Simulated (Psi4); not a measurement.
# C2H3FO (SMILES CO[C]F): UHF/3-21G

Aim: the vertical triplet–singlet gap of C2H3FO at UHF/3-21G, from 2 runs. 

Program for the calculation: Psi4 1.11.

### Step 1. Starting point

C2H3FO: 7 atoms, total charge 0, spin state triplet. SMILES: `CO[C]F`. The shape is that of a GFN2-xTB optimisation.

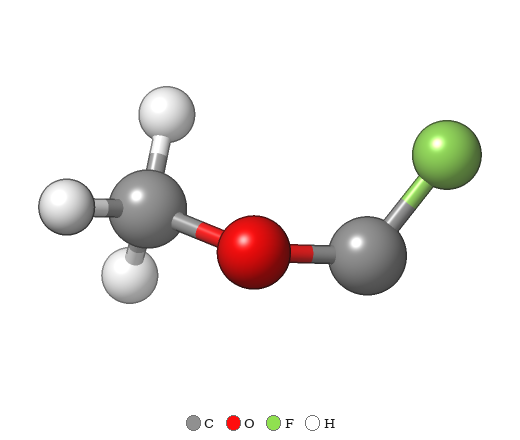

Viewed from a chosen angle; carbon grey, oxygen red, fluorine green, hydrogen white.

### Step 2. Energy and gradient at UHF/3-21G

File calc.inp:

```
memory 1600 mb

molecule mol {
  0 3
  C      0.341450     0.713210     0.251280
  O     -0.683500     0.051270    -0.529040
  C     -0.503330    -1.189390    -0.901810
  F     -0.894920    -2.231840    -0.132730
  H      0.561860     0.136950     1.150870
  H     -0.069260     1.686810     0.506780
  H      1.247700     0.832980    -0.345340
  symmetry c1
  no_reorient
  no_com
}

set {
  basis 3-21G
  reference uhf
  puream true
  e_convergence 1e-09
  d_convergence 1e-08
  scf_type pk
  maxiter 200
}

energy_value, wavefunction = gradient("scf", return_wfn=True)
oeprop(wavefunction, "LOWDIN_CHARGES", "WIBERG_LOWDIN_INDICES", "DIPOLE")
```

Command:

```bash
$ psi4 calc.inp calc.out -n 1
```

calc.out, cut to the lines that bear on the results:

```text
[...]
  Running in c1 symmetry.
[...]
  Nuclear repulsion =  114.430360447109976
[...]
  Multiplicity = 3
[...]
  Nalpha       = 17
  Nbeta        = 15
[...]
    Number of basis functions: 42
[...]
   @UHF iter   1:  -250.21181130997135   -9.04091e-01   7.27339e-03 DIIS/ADIIS
[...]
   @UHF iter  16:  -250.27408504376351   -3.41061e-13   5.17969e-09 DIIS
[...]
   @S^2 Observed:                2.008090955E+00
[...]
    Orbital Energies [Eh]
    ---------------------
    Alpha Occupied:
       1A    -26.177920     2A    -20.516012     3A    -11.323401
       4A    -11.249720     5A     -1.624733     6A     -1.449502
       7A     -1.007535     8A     -0.863938     9A     -0.737620
      10A     -0.726212    11A     -0.716360    12A     -0.645767
      13A     -0.634989    14A     -0.568693    15A     -0.529172
      16A     -0.450199    17A     -0.354385
    Alpha Virtual:
      18A      0.268614    19A      0.304906    20A      0.318452
      21A      0.328628    22A      0.417203    23A      0.522437
      24A      0.847508    25A      0.882743    26A      0.925933
[...]
  @UHF Final Energy:  -250.27408504376351
   => Energetics <=
    Nuclear Repulsion Energy =            114.4303604471099760
    One-Electron Energy =                -571.6102503632594107
    Two-Electron Energy =                 206.9058048723859145
    Total Energy =                       -250.2740850437635061
  UHF NO Occupations:
  HONO-2 :   15  A 1.9985558
  HONO-1 :   16  A 1.0000000
[...]
  -Total Gradient:
     Atom            X                  Y                   Z
    ------   -----------------  -----------------  -----------------
       1       -0.010575198826    -0.009447780439    -0.007735538420
       2        0.008893244324    -0.027823797564    -0.002853702775
       3       -0.003016219306     0.027520880537     0.011536427839
       4        0.000569429851     0.006155811794    -0.002587908401
       5        0.001528117540    -0.004699671625     0.005444453593
       6       -0.003625697820     0.007311628288     0.000818825147
       7        0.006226324237     0.000982929009    -0.004622556984
[...]
 Multipole Moments:
 ------------------------------------------------------------------------------------
     Multipole            Electronic (a.u.)      Nuclear  (a.u.)        Total (a.u.)
 ------------------------------------------------------------------------------------
 L = 1.  Multiply by 2.5417464519 to convert [e a0] to [Debye]
 Dipole X            :         24.9501953          -24.1001686            0.8500267
 Dipole Y            :         38.2691456          -37.5615949            0.7075508
 Dipole Z            :         15.3925283          -15.1513705            0.2411578
 Magnitude           :                                                    1.1319587
[...]
```

Run time: 1.5 s. Hardware: 1 thread of AMD EPYC 9R45 (Zen 5), shared host; peak memory 0.18 GiB.

### Step 3. The singlet: the energy at HF/3-21G

File job.json:

```json
{
 "schema_name": "qcschema_input",
 "schema_version": 1,
 "molecule": {
  "schema_name": "qcschema_molecule",
  "schema_version": 2,
  "symbols": ["C", "O", "C", "F", "H", "H", "H"],
  "geometry": [0.64524699, 1.34777157, 0.47485038, -1.29162781, 0.09688626, -0.99974071, -0.95115585, -2.24762136, -1.70417392, -1.6911537, -4.21756635, -0.25082335, 1.06176152, 0.25879799, 2.17482911, -0.13088243, 3.18760892, 0.95767541, 2.35781129, 1.57410407, -0.65259802],
  "molecular_charge": 0,
  "molecular_multiplicity": 1,
  "fix_symmetry": "c1"
 },
 "driver": "energy",
 "model": {
  "method": "hf",
  "basis": "3-21G"
 },
 "keywords": {
  "reference": "rhf",
  "puream": true,
  "e_convergence": 1e-09,
  "d_convergence": 1e-08,
  "scf_type": "pk"
 }
}
```

Command:

```bash
$ psi4 --qcschema job.json -n 1 --memory 1600MB
```

stdout, cut to the lines that bear on the results:

```text
[...]
  Running in c1 symmetry.
[...]
  Nuclear repulsion =  114.430360444075134
[...]
  Multiplicity = 1
[...]
  Nalpha       = 16
  Nbeta        = 16
[...]
    Number of basis functions: 42
[...]
   @RHF iter   1:  -250.23098233353488   -9.23262e-01   7.11975e-03 DIIS/ADIIS
[...]
   @RHF iter  13:  -250.27754331398262   -4.20641e-12   7.62601e-09 DIIS
[...]
    Orbital Energies [Eh]
    ---------------------
    Doubly Occupied:
       1A    -26.190342     2A    -20.521640     3A    -11.336523
       4A    -11.272921     5A     -1.629674     6A     -1.457055
       7A     -1.011554     8A     -0.838742     9A     -0.739754
      10A     -0.706612    11A     -0.688357    12A     -0.649333
      13A     -0.636663    14A     -0.554081    15A     -0.523772
      16A     -0.360476
[...]
  @RHF Final Energy:  -250.27754331398262
   => Energetics <=
    Nuclear Repulsion Energy =            114.4303604440751343
    One-Electron Energy =                -571.1808094880952922
    Two-Electron Energy =                 206.4729057300375530
    Total Energy =                       -250.2775433139826191
[...]
 Multipole Moments:
 ------------------------------------------------------------------------------------
     Multipole            Electronic (a.u.)      Nuclear  (a.u.)        Total (a.u.)
 ------------------------------------------------------------------------------------
 L = 1.  Multiply by 2.5417464519 to convert [e a0] to [Debye]
 Dipole X            :         -2.6912990            3.3221734            0.6308744
 Dipole Y            :         -4.9502384            5.9444224            0.9941839
 Dipole Z            :         -1.0105598            1.8807032            0.8701435
 Magnitude           :                                                    1.4640881
[...]
```

The result, in JSON:

```text
{
 "driver": "energy",
 "model": {
  "method": "hf",
  "basis": "3-21G"
 },
 "success": true,
 "return_result": -250.27754331398262,
 "properties": {
  "calcinfo_nbasis": 42,
  "calcinfo_nmo": 42,
  "calcinfo_nalpha": 16,
  "calcinfo_nbeta": 16,
  "calcinfo_natom": 7,
  "nuclear_repulsion_energy": 114.43036044407513,
  "return_energy": -250.27754331398262,
  "scf_one_electron_energy": -571.1808094880953,
  "scf_two_electron_energy": 206.47290573003755,
  "scf_dipole_moment": [0.6308744062837501, 0.9941839338993077, 0.8701434700419679],
  "scf_total_energy": -250.27754331398262,
  "scf_iterations": 13
 }
}
```

Run time: 1.1 s. Hardware: 1 thread of AMD EPYC 9R45 (Zen 5), shared host; peak memory 0.18 GiB.

### Step 4. Results

Level: UHF/3-21G.

| quantity | value |
| --- | --- |
| triplet: total energy | -250.27409 Eh |
| triplet: dipole moment | 2.88 D |
| triplet: HOMO energy (highest over α and β) | -9.64 eV |
| triplet: LUMO energy (lowest over α and β) | 3.15 eV |
| triplet: ⟨S²⟩ | 2.008 |
| triplet: largest force on an atom | 1.542 eV/Å |
| singlet: total energy | -250.27754 Eh |
| singlet: dipole moment | 3.72 D |
| singlet: HOMO energy | -9.81 eV |
| singlet: LUMO energy | 3.18 eV |
| singlet: HOMO–LUMO gap | 12.99 eV |
| vertical energy of the singlet above the triplet | -0.094 eV |

At this shape the singlet lies 0.09 eV (9.1 kJ/mol) below the triplet. The largest force (triplet) is 1.54 eV/Å: the shape isn't a stationary point for this species at this level.
